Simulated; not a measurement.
# H8OSi2: reaction (ligand exchange), part 3 of 4

How high is the barrier for the reaction (ligand exchange)? Relax the two ends, then run a nudged elastic band between them. Meant to form: Si1–O9, H11–Si2; to break: Si1–Si2, H11–O9. The start is a guess near the saddle point, from which both ends are pulled out.

RHF/6-31G*.

## (8) Nudged elastic band

crystal.atoms is end A as relaxed above, and neb.final_atoms is end B, relaxed in a run not shown. With 9 inner images the band has 11 in all. The start path is listed, through a guess of the saddle.

Contents of input.yaml:

```yaml
crystal:
  periodic: [false, false, false]
  atoms:
    - { symbol: Si, position_ang: [0.41665, -0.188091, 0.098998] }
    - { symbol: Si, position_ang: [0.331288, 0.010299, 2.444433] }
    - { symbol: H, position_ang: [-0.460415, -1.082252, 3.043495] }
    - { symbol: H, position_ang: [1.702339, -0.074621, 3.001177] }
    - { symbol: H, position_ang: [-0.235392, 1.311897, 2.849286] }
    - { symbol: H, position_ang: [1.821164, -0.272287, -0.365466] }
    - { symbol: H, position_ang: [-0.196758, 0.97965, -0.569707] }
    - { symbol: H, position_ang: [-0.273441, -1.410961, -0.366102] }
    - { symbol: O, position_ang: [-2.675719, 0.076112, 1.144522] }
    - { symbol: H, position_ang: [-3.017871, 0.749875, 0.572176] }
    - { symbol: H, position_ang: [-3.101447, -0.729321, 0.882489] }
basis:
  gaussian: { orbitals: "6-31G*" }
hamiltonian:
  xc: hf
neb:
  order_check: false
  images: 9
  f_tol: 0.05
  max_iterations: 60
  final_atoms:
    - { symbol: Si, position_ang: [-0.46516081, 0.06580422, -1.1925235] }
    - { symbol: Si, position_ang: [-0.21365866, -0.22258344, 3.67616075] }
    - { symbol: H, position_ang: [-0.829672, -0.83841548, 4.8656743] }
    - { symbol: H, position_ang: [1.00016859, -0.96805578, 3.29721138] }
    - { symbol: H, position_ang: [0.1287103, 1.18299774, 3.95837229] }
    - { symbol: H, position_ang: [0.56681478, 0.79847173, -0.42759272] }
    - { symbol: H, position_ang: [-0.47775052, 0.53693708, -2.58458397] }
    - { symbol: H, position_ang: [-0.11205311, -1.36850943, -1.15457461] }
    - { symbol: O, position_ang: [-1.97076828, 0.3353199, -0.58183649] }
    - { symbol: H, position_ang: [-2.13815162, 0.11818117, 0.32446778] }
    - { symbol: H, position_ang: [-1.17808068, -0.2698477, 2.55452578] }
  initial_path:
    images:
      - { positions_ang: [[0.41665, -0.188091, 0.098998], [0.331288, 0.010299, 2.444433], [-0.460415, -1.082252, 3.043495], [1.702339, -0.074621, 3.001177], [-0.235392, 1.311897, 2.849286], [1.821164, -0.272287, -0.365466], [-0.196758, 0.97965, -0.569707], [-0.273441, -1.410961, -0.366102], [-2.675719, 0.076112, 1.144522], [-3.017871, 0.749875, 0.572176], [-3.101447, -0.729321, 0.882489]] }
      - { positions_ang: [[0.32932951, -0.15235547, 0.0773718], [0.26937399, 0.0145954, 2.46758619], [-0.6238291, -0.94385687, 3.04990871], [1.57301774, -0.23520861, 3.01004863], [-0.12619059, 1.32684076, 2.88369241], [1.72664337, -0.21639413, -0.3959569], [-0.30475525, 1.01605478, -0.55628767], [-0.35753768, -1.37285804, -0.38590401], [-2.5182311, 0.05435267, 1.04481834], [-2.9005302, 0.46369673, 0.47649173], [-2.75689269, -0.58456723, 1.06353175]] }
      - { positions_ang: [[0.24200901, -0.11661993, 0.05574561], [0.20745998, 0.01889179, 2.49073938], [-0.7872432, -0.80546174, 3.05632242], [1.44369648, -0.39579622, 3.01892026], [-0.01698919, 1.34178453, 2.91809882], [1.63212274, -0.16050127, -0.42644779], [-0.41275251, 1.05245956, -0.54286833], [-0.44163435, -1.33475508, -0.40570603], [-2.36074319, 0.03259334, 0.94511468], [-2.78318939, 0.17751847, 0.38080747], [-2.41233838, -0.43981345, 1.24457451]] }
      - { positions_ang: [[0.15468852, -0.0808844, 0.03411941], [0.14554597, 0.02318819, 2.51389257], [-0.95065731, -0.66706661, 3.06273613], [1.31437521, -0.55638383, 3.0277919], [0.09221222, 1.35672829, 2.95250524], [1.53760211, -0.1046084, -0.45693869], [-0.52074976, 1.08886434, -0.529449], [-0.52573103, -1.29665212, -0.42550804], [-2.20325529, 0.01083401, 0.84541102], [-2.66584859, -0.1086598, 0.2851232], [-2.06778407, -0.29505968, 1.42561726]] }
      - { positions_ang: [[0.06736803, -0.04514886, 0.01249321], [0.08363196, 0.02748459, 2.53704576], [-1.11407141, -0.52867147, 3.06914984], [1.18505395, -0.71697144, 3.03666353], [0.20141363, 1.37167206, 2.98691165], [1.44308149, -0.04871553, -0.48742958], [-0.62874702, 1.12526912, -0.51602967], [-0.6098277, -1.25854916, -0.44531006], [-2.04576739, -0.01092532, 0.74570736], [-2.54850779, -0.39483806, 0.18943894], [-1.72322975, -0.1503059, 1.60666002]] }
      - { positions_ang: [[-0.01995247, -0.00941333, -0.00913298], [0.02171795, 0.03178098, 2.56019895], [-1.27748551, -0.39027634, 3.07556355], [1.05573269, -0.87755905, 3.04553516], [0.31061504, 1.38661582, 3.02131806], [1.34856086, 0.00717733, -0.51792048], [-0.73674427, 1.1616739, -0.50261034], [-0.69392438, -1.2204462, -0.46511207], [-1.88827949, -0.03268465, 0.6460037], [-2.43116698, -0.68101633, 0.09375467], [-1.37867544, -0.00555213, 1.78770277]] }
      - { positions_ang: [[-0.10899413, 0.00563018, -0.24581109], [-0.02535737, -0.0190919, 2.78339131], [-1.18792281, -0.47990417, 3.4335857], [1.04461987, -0.8956584, 3.0958704], [0.27423409, 1.34589221, 3.20872891], [1.19221164, 0.16543621, -0.49985493], [-0.68494552, 1.03672653, -0.91900506], [-0.57755012, -1.25005885, -0.60300458], [-1.90477724, 0.04091626, 0.40043567], [-2.37256391, -0.52117683, 0.13989729], [-1.33855649, -0.05841124, 1.94106737]] }
      - { positions_ang: [[-0.1980358, 0.02067369, -0.48248919], [-0.07243269, -0.06996479, 3.00658367], [-1.09836011, -0.569532, 3.79160785], [1.03350705, -0.91375774, 3.14620565], [0.23785314, 1.30516859, 3.39613975], [1.03586243, 0.32369509, -0.48178937], [-0.63314677, 0.91177917, -1.33539979], [-0.46117587, -1.27967149, -0.74089709], [-1.921275, 0.11451717, 0.15486763], [-2.31396084, -0.36133733, 0.18603992], [-1.29843754, -0.11127036, 2.09443197]] }
      - { positions_ang: [[-0.28707747, 0.0357172, -0.7191673], [-0.11950801, -0.12083767, 3.22977603], [-1.0087974, -0.65915983, 4.14963], [1.02239423, -0.93185709, 3.19654089], [0.2014722, 1.26444497, 3.5835506], [0.87951321, 0.48195397, -0.46372382], [-0.58134802, 0.78683181, -1.75179452], [-0.34480162, -1.30928414, -0.87878959], [-1.93777276, 0.18811808, -0.09070041], [-2.25535777, -0.20149783, 0.23218254], [-1.25831858, -0.16412947, 2.24779658]] }
      - { positions_ang: [[-0.37611914, 0.05076071, -0.9558454], [-0.16658334, -0.17171056, 3.45296839], [-0.9192347, -0.74878765, 4.50765215], [1.01128141, -0.94995644, 3.24687613], [0.16509125, 1.22372135, 3.77096145], [0.723164, 0.64021285, -0.44565827], [-0.52954927, 0.66188444, -2.16818924], [-0.22842736, -1.33889678, -1.0166821], [-1.95427052, 0.26171899, -0.33626845], [-2.19675469, -0.04165833, 0.27832516], [-1.21819963, -0.21698859, 2.40116118]] }
      - { positions_ang: [[-0.46516081, 0.06580422, -1.1925235], [-0.21365866, -0.22258344, 3.67616075], [-0.829672, -0.83841548, 4.8656743], [1.00016859, -0.96805578, 3.29721138], [0.1287103, 1.18299774, 3.95837229], [0.56681478, 0.79847173, -0.42759272], [-0.47775052, 0.53693708, -2.58458397], [-0.11205311, -1.36850943, -1.15457461], [-1.97076828, 0.3353199, -0.58183649], [-2.13815162, 0.11818117, 0.32446778], [-1.17808068, -0.2698477, 2.55452578]] }
```

Started as:

```bash
dft run input.yaml --threads 1 --pin off --max-ram 2048MiB --backend cpu --events-out ev --progress --plain --runs-dir out
```

Standard output (excerpt; [...] marks lines left out):

```text
Warning: RAYON_NUM_THREADS=1 ignored (pool sized by the plan → 1); use --threads N
[...]
Functional definition: HF
[...]
753 factors; integrals over basis functions are off by at most 7.4e-4 eV
[...]
mean field -17886.57589064 eV, -657.3195400243 hartree, gradient 1.7e-5 eV, S^2 0.000000; 0 other end points of the search recorded, 0 dependent functions left out
[...]
reference -17886.57589064 eV, -657.3195400243 hartree; 22, 22 occupied and 47, 47 virtual orbitals, 753 factors
[...]
mean field -17881.16382588 eV, -657.1206503131 hartree, gradient 2.2e-5 eV, S^2 0.000000; 0 other end points of the search recorded, 0 dependent functions left out
[...]
reference -17881.16382588 eV, -657.1206503131 hartree; 22, 22 occupied and 47, 47 virtual orbitals, 753 factors
753 factors; integrals over basis functions are off by at most 9.0e-4 eV
[...]
mean field -17879.16273231 eV, -657.0471114805 hartree, gradient 8.3e-6 eV, S^2 0.000000; 0 other end points of the search recorded, 0 dependent functions left out
[...]
```

## (9) More of the same log: band between the two ends

Output, continued (excerpt; [...] marks lines left out):

```text
reference -17879.16273231 eV, -657.0471114805 hartree; 22, 22 occupied and 47, 47 virtual orbitals, 753 factors
753 factors; integrals over basis functions are off by at most 8.8e-4 eV
mean field -17874.36163985 eV, -656.8706745871 hartree, gradient 1.0e-5 eV, S^2 0.000000; 0 other end points of the search recorded, 0 dependent functions left out
[...]
Atom 7 at    -0.726768    -0.229281    -1.579782 Å, force     0.001173     0.001720     0.005397 eV/Å
Atom 8 at    -1.941394    -0.597380     0.408607 Å, force    -0.038834    -0.014688    -0.010691 eV/Å
Atom 9 at    -2.279138    -1.417536     0.043693 Å, force     0.006443     0.001734    -0.000442 eV/Å
Atom 10 at    -1.788083    -0.606488     1.391823 Å, force     0.006889     0.001288     0.021041 eV/Å
Dipole moment:    -0.649316    -0.543012    -0.959710 e Å
this run last wrote the band of iteration 33 to <dir>
```

Run time: 6 min. Hardware: 1 thread of Arm Neoverse V1, shared host; peak memory 0.12 GiB.

## (10) Images and barrier

The 9 inner images lie between the fixed ends 0 and 10. Energy is taken from image 0, and the path length is the program's own coordinate along the band.

| image | path (Å) | energy (eV) | Si1–O9 (Å) | H11–Si2 (Å) | Si1–Si2 (Å) | H11–O9 (Å) | band force (eV/Å) |
| --- | --- | --- | --- | --- | --- | --- | --- |
| 0 | 0.000 | 0.0000 | 3.28 | 3.84 | 2.36 | 0.95 | - |
| 1 | 1.457 | 0.0130 | 3.36 | 3.84 | 2.35 | 0.95 | 0.003 |
| 2 | 2.915 | 0.0222 | 3.46 | 3.84 | 2.35 | 0.95 | 0.005 |
| 3 | 4.372 | 0.0561 | 3.35 | 3.47 | 2.35 | 0.95 | 0.021 |
| 4 | 5.830 | 0.9337 | 2.71 | 2.76 | 2.43 | 0.95 | 0.043 |
| 5* | 7.287 | 2.6122 | 1.85 | 2.37 | 3.01 | 1.00 | 0.035 |
| 6 | 8.782 | -0.7954 | 1.65 | 1.47 | 3.72 | 2.36 | 0.014 |
| 7 | 10.277 | -0.9767 | 1.65 | 1.47 | 4.53 | 3.32 | 0.016 |
| 8 | 11.773 | -0.9894 | 1.65 | 1.48 | 4.82 | 3.43 | 0.013 |
| 9 | 13.270 | -0.9982 | 1.65 | 1.48 | 4.86 | 3.32 | 0.006 |
| 10 | 14.766 | -0.9998 | 1.65 | 1.48 | 4.88 | 3.29 | - |

The star marks the climbing image.

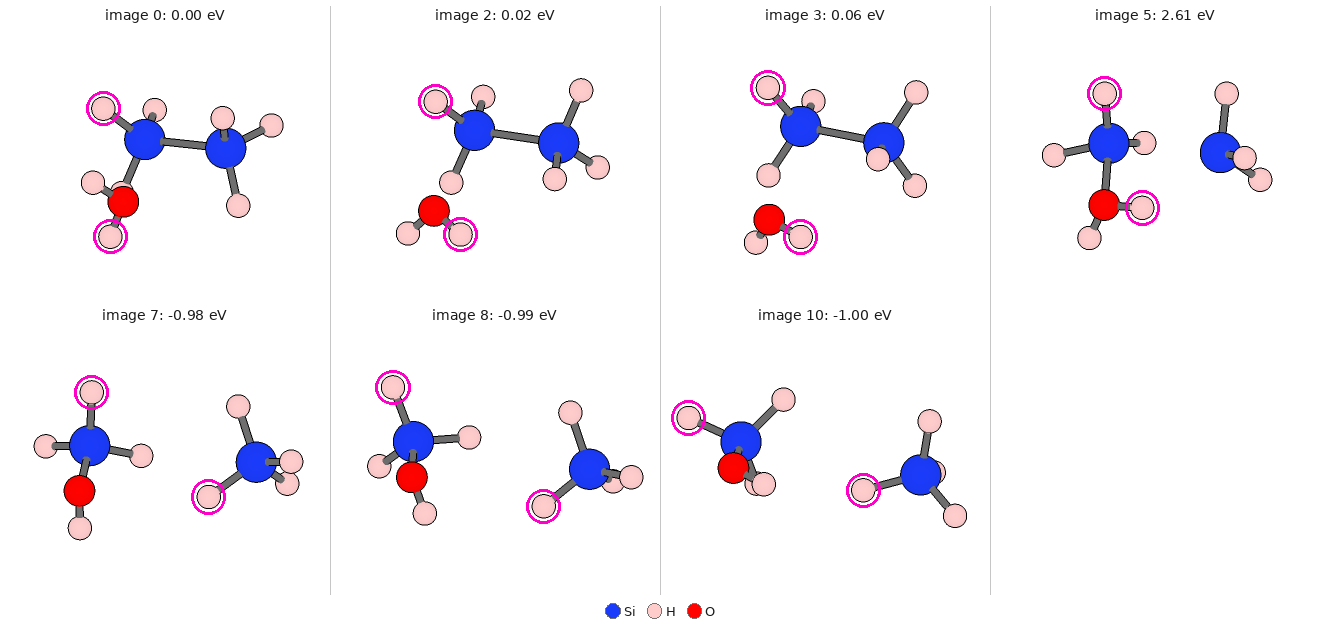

The images of the last band, seen from a chosen angle. Ringed: H11, H7. Sticks join atoms closer than a bonding distance in each image.

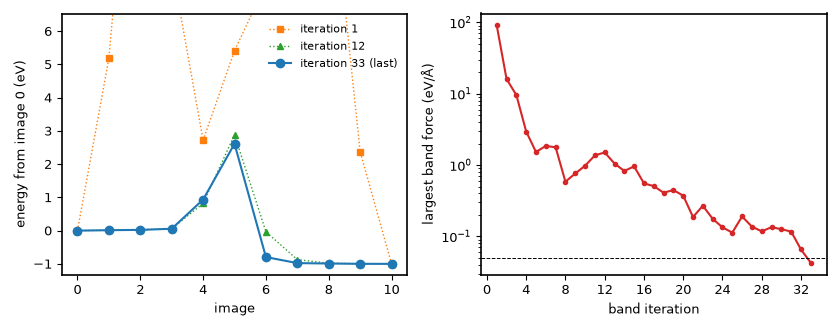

Left: energy of each image for early iterations and the last one (lines only join the points; early values far above the last band run off the scale). Right: the largest band force by iteration, with the threshold dashed.

How the highest energy settled:

```csv
iteration,highest image above image 0 (eV),largest band force (eV/Å)
1,15.8214,90.884
4,2.2411,2.957
7,2.3741,1.776
10,2.4257,0.979
13,2.8974,1.052
16,2.7830,0.555
19,2.6611,0.446
22,2.6254,0.269
25,2.6168,0.113
28,2.6145,0.118
31,2.6127,0.117
33,2.6122,0.043
```

The band as a trajectory file:

```xyz
11
image=0 dE=0.0000
Si    0.417   -0.188    0.099
Si    0.331    0.010    2.444
H    -0.460   -1.082    3.043
H     1.702   -0.075    3.001
H    -0.235    1.312    2.849
H     1.821   -0.272   -0.365
H    -0.197    0.980   -0.570
H    -0.273   -1.411   -0.366
O    -2.676    0.076    1.145
H    -3.018    0.750    0.572
H    -3.101   -0.729    0.882
11
image=1 dE=0.0130
Si    0.437   -0.071    0.115
Si    0.416    0.027    2.465
H    -0.763   -0.652    3.039
H     1.623   -0.645    3.000
H     0.434    1.429    2.933
H     1.838    0.012   -0.362
H    -0.308    1.046   -0.497
H    -0.121   -1.351   -0.370
O    -2.815    0.088    0.950
H    -3.238    0.169    0.106
H    -3.191   -0.682    1.356
11
image=2 dE=0.0222
Si    0.437    0.073    0.122
Si    0.462    0.090    2.472
H    -0.894   -0.033    3.048
H     1.272   -1.043    2.975
H     1.068    1.342    2.975
H     1.838    0.105   -0.360
H    -0.262    1.248   -0.429
H    -0.183   -1.165   -0.395
O    -2.963   -0.083    0.727
H    -3.243   -0.687    0.052
H    -3.221   -0.477    1.549
11
image=3 dE=0.0561
Si    0.363    0.226    0.076
Si    0.309    0.181    2.427
H    -0.986    0.600    3.003
H     0.611   -1.176    2.939
H     1.351    1.101    2.933
H     1.772    0.022   -0.332
H    -0.079    1.545   -0.418
H    -0.426   -0.835   -0.576
O    -2.849   -0.406    0.768
H    -2.798   -1.197    0.249
H    -2.958   -0.691    1.665
11
image=4 dE=0.9337
Si    0.007    0.208    0.089
Si    0.133    0.197    2.515
H    -0.953    0.637    3.435
H     0.638   -1.065    3.111
H     1.200    1.209    2.639
H     1.360   -0.343   -0.116
H    -0.078    1.654   -0.183
H    -0.739   -0.432   -1.023
O    -2.532   -0.561    0.630
H    -2.471   -1.366    0.130
H    -2.255   -0.769    1.510
11
image=5 dE=2.6122
Si   -0.339    0.118   -0.190
Si   -0.060    0.188    2.805
H    -0.841    0.707    3.968
H     0.692   -0.982    3.356
H     0.999    1.220    2.585
H     0.912   -0.604    0.044
H    -0.318    1.574   -0.098
H    -0.727   -0.229   -1.580
O    -1.941   -0.597    0.409
H    -2.279   -1.418    0.044
H    -1.788   -0.606    1.392
11
image=6 dE=-0.7954
Si   -0.509    0.021   -0.574
Si   -0.165    0.141    3.129
H    -0.829    0.754    4.291
H     0.612   -1.041    3.551
H     0.770    1.121    2.539
H     0.619   -0.714    0.042
H    -0.396    1.444   -0.225
H    -0.413   -0.160   -2.028
O    -1.982   -0.502   -0.049
H    -2.204   -1.420   -0.099
H    -1.194   -0.274    2.159
11
image=7 dE=-0.9767
Si   -0.488    0.013   -0.945
Si   -0.155    0.094    3.568
H    -0.618    0.620    4.866
H     0.745   -1.053    3.795
H     0.574    1.151    2.842
H     0.475   -0.740   -0.115
H    -0.253    1.454   -0.793
H    -0.270   -0.383   -2.351
O    -2.039   -0.273   -0.469
H    -2.346   -1.168   -0.432
H    -1.314   -0.345    2.771
11
image=8 dE=-0.9894
Si   -0.437    0.065   -1.141
Si   -0.230   -0.047    3.678
H    -0.611    0.195    5.082
H     0.835   -1.067    3.628
H     0.258    1.206    3.074
H     0.630   -0.309   -0.189
H    -0.209    1.431   -1.629
H    -0.381   -0.885   -2.270
O    -1.916    0.057   -0.415
H    -2.225   -0.742   -0.012
H    -1.405   -0.534    2.930
11
image=9 dE=-0.9982
Si   -0.459    0.086   -1.185
Si   -0.229   -0.171    3.660
H    -0.792   -0.288    5.018
H     0.982   -1.004    3.549
H     0.102    1.235    3.373
H     0.669    0.267   -0.246
H    -0.381    1.093   -2.251
H    -0.339   -1.266   -1.768
O    -1.906    0.296   -0.428
H    -2.107   -0.231    0.331
H    -1.231   -0.647    2.682
11
image=10 dE=-0.9998
Si   -0.465    0.066   -1.193
Si   -0.214   -0.223    3.676
H    -0.830   -0.838    4.866
H     1.000   -0.968    3.297
H     0.129    1.183    3.958
H     0.567    0.798   -0.428
H    -0.478    0.537   -2.585
H    -0.112   -1.369   -1.155
O    -1.971    0.335   -0.582
H    -2.138    0.118    0.324
H    -1.178   -0.270    2.555
```

## (11) Frequencies at the highest image

The geometry is the highest inner image of the first converged band.

Contents of input.yaml:

```yaml
crystal:
  periodic: [false, false, false]
  atoms:
    - { symbol: Si, position_ang: [-0.338505, 0.118493, -0.189873] }
    - { symbol: Si, position_ang: [-0.060006, 0.187971, 2.805473] }
    - { symbol: H, position_ang: [-0.840999, 0.707269, 3.96801] }
    - { symbol: H, position_ang: [0.691871, -0.981528, 3.355749] }
    - { symbol: H, position_ang: [0.999428, 1.21953, 2.584929] }
    - { symbol: H, position_ang: [0.911676, -0.60437, 0.044223] }
    - { symbol: H, position_ang: [-0.317685, 1.573621, -0.097553] }
    - { symbol: H, position_ang: [-0.726768, -0.229281, -1.579782] }
    - { symbol: O, position_ang: [-1.941394, -0.59738, 0.408607] }
    - { symbol: H, position_ang: [-2.279138, -1.417536, 0.043693] }
    - { symbol: H, position_ang: [-1.788083, -0.606488, 1.391823] }
basis:
  gaussian: { orbitals: "6-31G*" }
hamiltonian:
  xc: hf
phonons: {}
```

Started as:

```bash
dft run input.yaml --threads 1 --pin off --max-ram 2048MiB --backend cpu --events-out ev --progress --plain --runs-dir out
```

Standard output (excerpt; [...] marks lines left out):

```text
Warning: RAYON_NUM_THREADS=1 ignored (pool sized by the plan → 1); use --threads N
[...]
Functional definition: HF
[...]
758 factors; integrals over basis functions are off by at most 7.1e-4 eV
[...]
mean field -17883.96375275 eV, -657.2235457276 hartree, gradient 1.7e-5 eV, S^2 0.000000; 0 other end points of the search recorded, 0 dependent functions left out
[...]
reference -17883.96375275 eV, -657.2235457276 hartree; 22, 22 occupied and 47, 47 virtual orbitals, 758 factors
[...]
758 factors; integrals over basis functions are off by at most 7.1e-4 eV
[...]
WARN: phonons: modes at or below zero, which the zero-point energy, F, S and C_V leave out: 1, the lowest at -393.53 cm⁻¹. A minimum has none, and a first-order saddle one
[...]
Atom 8 at    -1.941394    -0.597380     0.408607 Å, force    -0.038877    -0.014722    -0.010766 eV/Å
Atom 9 at    -2.279138    -1.417536     0.043693 Å, force     0.006443     0.001743    -0.000446 eV/Å
Atom 10 at    -1.788083    -0.606488     1.391823 Å, force     0.006932     0.001312     0.021043 eV/Å
Dipole moment:    -0.649319    -0.543015    -0.959708 e Å
Vibrations: -393.53 70.40 201.17 255.98 272.80 329.60 367.24 501.47 624.69 706.70 775.41 882.91 960.12 1005.35 1032.31 1037.68 1091.82 1131.99 1584.01 2249.58 2254.35 2265.15 2324.60 2434.80 2481.03 3169.56 3966.96 cm⁻¹, zero-point energy 2.106347 eV
```

Wall time 70 s (1 thread of Arm Neoverse V1, shared host); peak memory 0.12 GiB.

Of 27 modes, 1 is imaginary by more than 30 cm⁻¹ (394i cm⁻¹).

## (12) A trajectory let go at the top

It starts at the highest inner image of the first converged band: 200 steps of 0.5 fs at constant energy, with velocities drawn for 300 K.

Changes to input.yaml since step 11:

```diff
@@ -18,2 +18,8 @@
   xc: hf
-phonons: {}
+md:
+  timestep: 0.5
+  n_steps: 200
+  ensemble: nve
+  temperature: 300.0
+  initial_velocities: maxwell_boltzmann
+  seed: 8573
```

Started as:

```bash
dft run input.yaml --threads 1 --pin off --max-ram 2048MiB --backend cpu --events-out ev --progress --plain --runs-dir out
```

Standard output (excerpt; [...] marks lines left out):

```text
Warning: RAYON_NUM_THREADS=1 ignored (pool sized by the plan → 1); use --threads N
[...]
Functional definition: HF
[...]
758 factors; integrals over basis functions are off by at most 7.1e-4 eV
[...]
mean field -17883.96375275 eV, -657.2235457276 hartree, gradient 1.7e-5 eV, S^2 0.000000; 0 other end points of the search recorded, 0 dependent functions left out
[...]
reference -17883.96375275 eV, -657.2235457276 hartree; 22, 22 occupied and 47, 47 virtual orbitals, 758 factors
[...]
md step    75: t =    37.50 fs  T =  1764.1 K  F+E_penalty+E_count = -17885.66177648 eV  E_kin = 2.052260 eV  conserved = -17883.60951636 eV  (28 SCF iters)
[...]
md step    98: t =    49.00 fs  T =  2007.7 K  F+E_penalty+E_count = -17885.94927988 eV  E_kin = 2.335671 eV  conserved = -17883.61360890 eV  (29 SCF iters)
md step    99: t =    49.50 fs  T =  2195.2 K  F+E_penalty+E_count = -17886.16759751 eV  E_kin = 2.553736 eV  conserved = -17883.61386106 eV  (29 SCF iters)
```

## (13) The output, continued: dynamics from the highest image of the converged band

Output, continued (excerpt; [...] marks lines left out):

```text
md step   100: t =    50.00 fs  T =  2391.2 K  F+E_penalty+E_count = -17886.39629407 eV  E_kin = 2.781793 eV  conserved = -17883.61450085 eV  (29 SCF iters)
[...]
md step   125: t =    62.50 fs  T =  1617.5 K  F+E_penalty+E_count = -17885.49366195 eV  E_kin = 1.881717 eV  conserved = -17883.61194504 eV  (29 SCF iters)
[...]
Atom 7 at    -0.882343     0.387029    -2.700860 Å, force    -0.298341     0.124592    -0.003521 eV/Å
Atom 8 at    -1.981944    -0.645166    -0.610253 Å, force    -0.624672    -2.268255    -1.889909 eV/Å
Atom 9 at    -2.291765    -1.330110    -1.252631 Å, force     0.012749     1.100867     1.672923 eV/Å
Atom 10 at    -0.344192     0.176066     6.047351 Å, force     1.539166     0.463731    -2.717206 eV/Å
Dipole moment:     0.105949    -0.165370    -0.446866 e Å
```

Wall time 3.9 min (1 thread of Arm Neoverse V1, shared host); peak memory 0.12 GiB.

(Part 3 of 4 ends here.)
